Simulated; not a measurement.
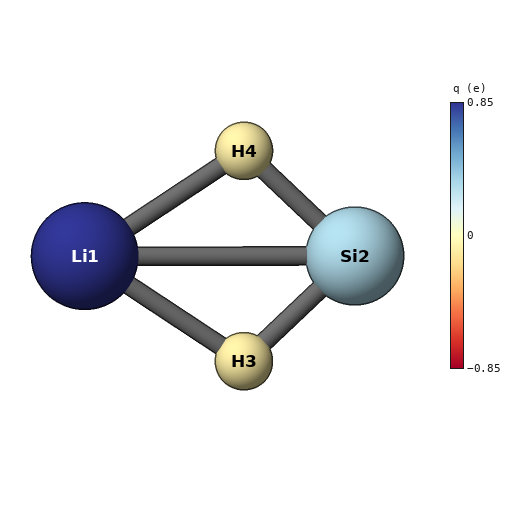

Atoms are coloured by their Mulliken charges. The species has charge +1 and is a spin singlet. The computed structure is the end point of a PBE0-D4/def2-TZVP optimisation. No frequency run is at hand to confirm it as a minimum. Properties computed with RKS PBE0-D4/def2-TZVP.

List the Mulliken charges.

| atom | value (e) |
| --- | --- |
| Li1 | 0.85 |
| Si2 | 0.32 |
| H3 | −0.09 |
| H4 | −0.09 |

Mulliken values depend strongly on the basis set and can even reverse the polarity of a bond.

Run time: the PBE0-D4/def2-TZVP run behind this (4 atoms in its input) took 2.7 s of wall time on 2 threads of Arm Neoverse V1. The host was shared, and the program was a development build.
